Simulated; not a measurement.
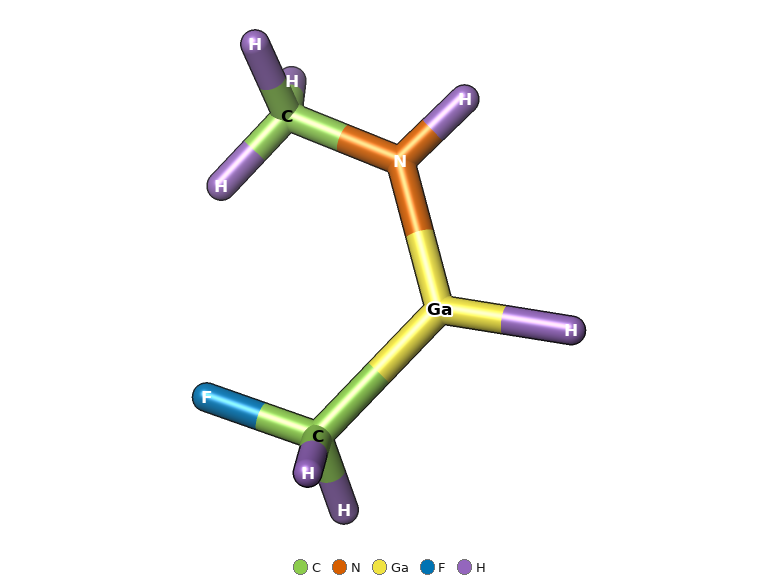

A stick model of a molecule. Every bond is drawn as one stick, whatever its order.

The computed structure is the end point of a PBE0-D4/def2-TZVP optimisation.

**Which formula does it have?**

C₂H₇FGaN, 12 atoms: 2 carbon, 7 hydrogen, 1 fluorine, 1 gallium and 1 nitrogen.

**Which point group does it belong to?**

Cs.

**How many atoms are distinct by symmetry?**

10: 1 C, 1 N, 1 Ga, 1 C, 1 F, 1 H, 2 H, 1 H, 1 H, 2 H.

More results for the same structure follow; atom numbers are the same in all pictures, views and colours differ.

Geometry

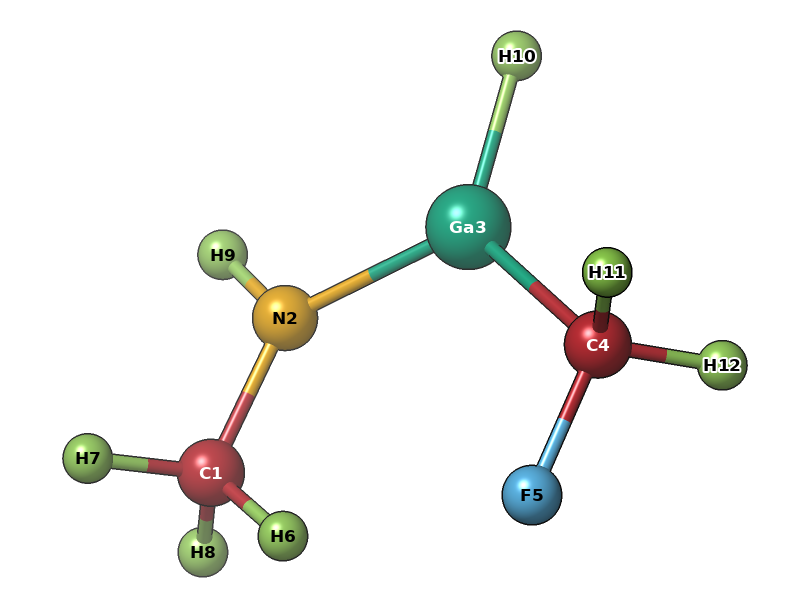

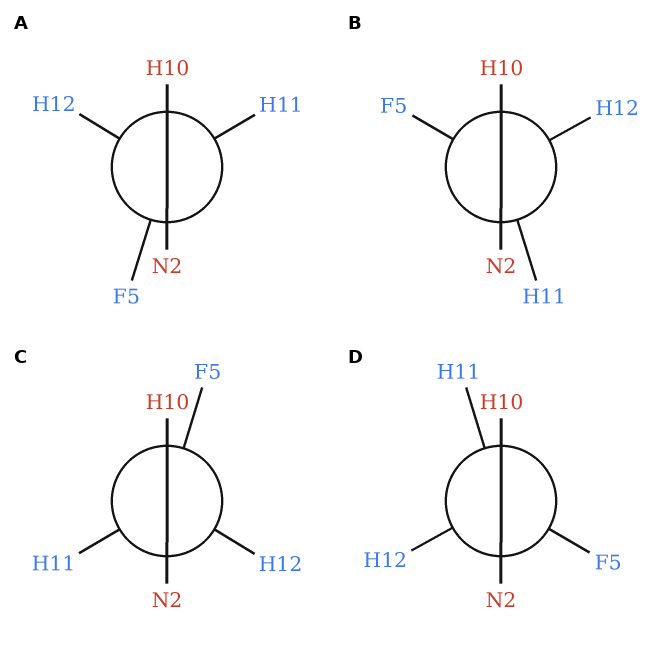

Depth is shown by fading: the farther an atom, the more it takes the colour of the background. Bonds that would overlap in a projection are set slightly apart.

**Which Newman projection shows the view along Ga3–C4, with Ga3 in front?**

A. The torsion angle N2–Ga3–C4–F5 is 0°, synperiplanar (eclipsed).

Vibrations

Harmonic vibrations computed with RKS PBE0-D4/def2-TZVP at a stationary point of the same level.

**How many vibrational modes are there, and where do they lie?**

30 modes: 49, 111, 142, 155, 212, 332, 418, 535, 553, 607, 651, 690, 1046, 1098, 1139, 1154, 1250, 1286, 1406, 1457, 1462, 1491, 1513, 1981, 3006, 3030, 3048, 3079, 3140, 3616 cm⁻¹.

Charges

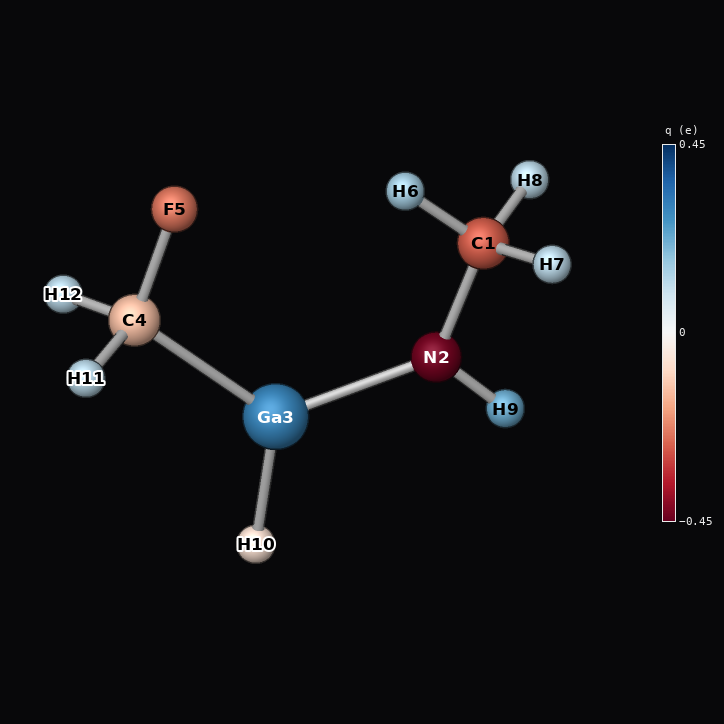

Atoms are coloured by their Mulliken charges. Level of theory: RKS PBE0-D4/def2-TZVP.

List the Mulliken charges.

```tsv
atom	value (e)
C1	−0.27
N2	−0.43
Ga3	0.29
C4	−0.13
F5	−0.24
H6	0.15
H7	0.12
H8	0.12
H9	0.22
H10	−0.06
H11	0.12
H12	0.12
```

Electronic properties

Properties computed with RKS ωB97M-V/def2-QZVPP.

**Give the LUMO energy (Kohn–Sham orbital) at this level.**

0.79 eV.

**Give the HOMO energy (Kohn–Sham orbital) at this level.**

−9.07 eV.

Mulliken values depend strongly on the basis set and can even reverse the polarity of a bond.

Wall time of the runs with 12 atoms in the input: PBE0-D4/def2-TZVP relaxation, 31 s on 4 threads of Arm Neoverse V2; wB97M-V/def2-QZVPP single point, 32 s on 4 threads (processor not recorded); PBE0-D4/def2-TZVP vibrational analysis, 5.5 min on 4 threads (processor not recorded). Launch command: `dft run in.yaml --threads 4 --pin off --events-out ev --progress --plain --max-ram 10444MiB`. Each time covers all that its run computed. Some hosts were shared, so the times are rough. The program was a development build.
